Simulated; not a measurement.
# Where La sits on Ta(110)

La atoms on one face of a Ta(110) slab of four planes, one for every nine atoms of the outermost plane. The atoms were relaxed with PBE. Deeper planes are drawn paler.

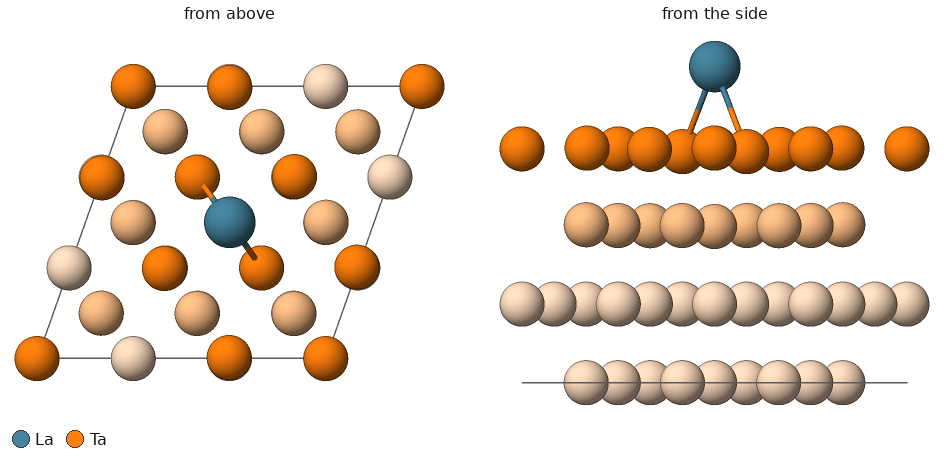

Each La sits on a bridge between two atoms, 2.46 Å above the outermost plane of Ta, with La–Ta distances of 3.03 Å. Whether another site would be lower in energy isn't told by this run.

Measured cost: 38 min on 4 threads of Arm Neoverse V1, shared host (relaxation of atoms, PBE, LaTa36, 37 atoms, k-mesh 4×4×1, cutoff 420 eV).
